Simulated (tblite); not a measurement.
Frequency calculation, with input and output: C3H9AlBN

C3H9AlBN, SMILES C=CB(C)[NH][AlH2], computed with GFN2-xTB harmonic vibrations, gas phase (tblite 0.8.0).

It belongs to a series of runs on one base structure; here: H on B replaced by vinyl.

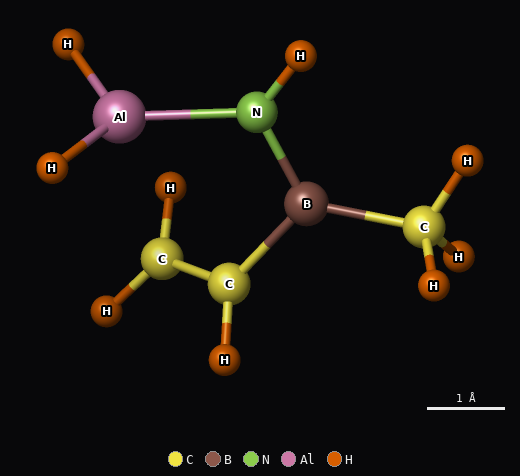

Fig. 1: The structure (ball-and-stick view, seen at a tilt). Sticks mark near contacts.

Key numbers:

| quantity | value |
| --- | --- |
| outcome | converged |
| total energy | −442.3353 eV |
| zero-point energy | 69.0980 kcal/mol |
| hardware | 1 CPU thread, shared host |
| wall time | 0.68 s |
| peak memory | 0.18 GiB |

Input file:
```
{"job": {"kind": "ir", "xc": "GFN2-xTB", "basis": "xTB"}, "charge": 0, "multiplicity": 1}
C     -1.157712     1.344453     0.748064
C     -0.638042     0.154947     1.073229
B      0.075319    -0.750659     0.000579
C     -0.204596    -2.303192    -0.148859
N      1.000148    -0.008712    -0.757033
Al     1.103519     1.741891    -0.234994
H     -1.296018     1.614058    -0.296406
H     -1.628072     2.003407     1.465510
H     -0.646735    -0.137250     2.117832
H      0.135872    -2.831912     0.740145
H     -1.269133    -2.510577    -0.239456
H      0.295501    -2.750505    -1.004979
H      1.512635    -0.513054    -1.472946
H      1.988577     2.064077     0.990847
H      0.724325     2.891018    -1.197723
```

The first line tells a small driver script what to run in tblite; the rest is the geometry in Å.

Launched with:
```bash
OMP_NUM_THREADS=1 python <driver script> task.json out
```

Output:
```
mode    cm-1     km/mol
  1      69.5      0.31
  2      89.9      1.96
  3     116.6      2.18
  4     198.5     16.06
  5     232.2      0.29
  6     247.8      0.76
  7     288.1      0.58
  8     325.9     11.37
  9     444.3     72.23
 10     474.2     20.72
 11     568.2    302.59
 12     579.8     54.07
 13     675.0     45.47
 14     718.8     33.25
 15     731.1     15.20
 16     791.8    357.66
 17     855.1     94.79
 18     875.6     13.42
 19     895.0     82.44
 20     967.4     32.92
 21    1011.2      7.05
 22    1025.9     36.92
 23    1183.3    116.79
 24    1253.5     16.99
 25    1308.7    367.75
 26    1381.1      4.87
 27    1388.3     15.85
 28    1491.9      1.53
 29    1498.6      0.63
 30    1609.6      5.26
 31    1771.5    495.82
 32    1782.5    157.73
 33    2966.5     49.01
 34    3013.3     26.81
 35    3024.7     25.93
 36    3027.1     44.51
 37    3033.5     27.92
 38    3049.8     43.72
 39    3369.0      0.82
```

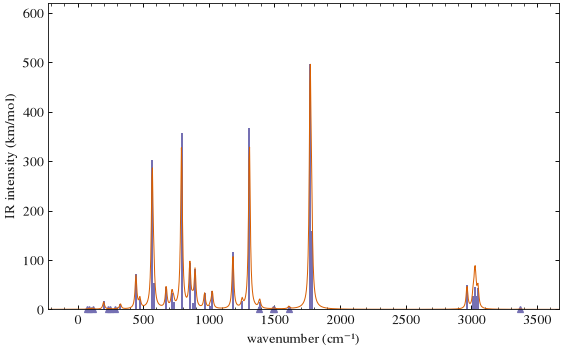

Fig. 2: Harmonic infrared spectrum, unscaled: sticks (degenerate modes added up, dark ones marked on the axis) with a Lorentzian envelope of 16 cm⁻¹ full width, scaled to the tallest stick. 39 modes from 70 to 3369 cm⁻¹, none imaginary. The strongest line is at 1772 cm⁻¹ (496 km/mol).

Hardware used: one thread of Arm Neoverse N1. The machine was shared with other jobs.
